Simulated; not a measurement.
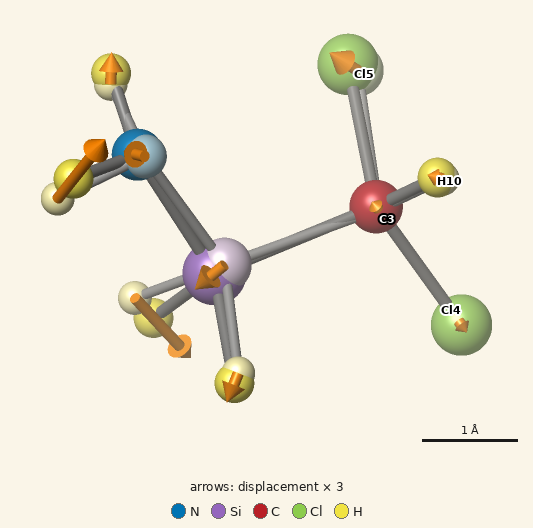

This is a relaxation of CH$_{5}$Cl$_{2}$NSi (coarse preliminary run). The starting structure is drawn faded, the final one solid; orange arrows show the displacements, magnified 3 times. The two geometries are superimposed by the best rigid fit.

A ball-and-stick model, seen at a tilt.

The start comes from a force field.

Method: RKS PBE-D4/def2-SVP.

Input file:
```yaml
crystal:
  periodic: [false, false, false]
  atoms:
    - {symbol: N, position_ang: [0.088600, 1.198500, 1.201200]}
    - {symbol: Si, position_ang: [-0.594800, 0.034300, 0.152800]}
    - {symbol: C, position_ang: [0.628400, -1.082400, -0.630100]}
    - {symbol: Cl, position_ang: [-0.083600, -2.274600, -1.646900]}
    - {symbol: Cl, position_ang: [1.800500, -0.136300, -1.619800]}
    - {symbol: H, position_ang: [0.589600, 1.916800, 0.637000]}
    - {symbol: H, position_ang: [-0.707400, 1.787400, 1.572000]}
    - {symbol: H, position_ang: [-1.520000, -0.688900, 0.987200]}
    - {symbol: H, position_ang: [-1.364600, 0.820200, -0.805800]}
    - {symbol: H, position_ang: [1.246500, -1.626200, 0.155300]}
basis:
  gaussian: {orbitals: def2-SVP}
hamiltonian: {xc: pbe, dispersion: d4}
relax: {f_tol: 0.03, max_steps: 200}
```

Run as
```bash
dft run in.yaml --threads 4 --pin off --events-out ev --progress --plain --max-ram 10444MiB
```

Q: Describe the change and its energy.

A: H7 moves most after the best rigid fit: 0.42 Å. By element the largest moves are H 0.42 Å, Si 0.15 Å, Cl 0.14 Å, N 0.14 Å, C 0.04 Å. Among the contacts that change: Si2–C3 1.832 → 1.916 Å, C3–Cl4 1.721 → 1.798 Å, Si2–H8 1.441 → 1.502 Å, Si2–H9 1.459 → 1.507 Å. Bond angles that change, for instance: N1–Si2–H9 104.3° → 117.8°, Si2–N1–H7 107.1° → 119.7°, H6–N1–H7 99.7° → 111.1°. Over 7 accepted moves (9 points after the start) the energy falls by 55.1 kJ/mol. Largest force component: 2.2 eV/Å at the start, 0.011 eV/Å at the end. The line search rejected the trial steps at points 3, 4 of the run, counted from 0. Cost: 15 s on 4 threads of Arm Neoverse V1 (shared host).
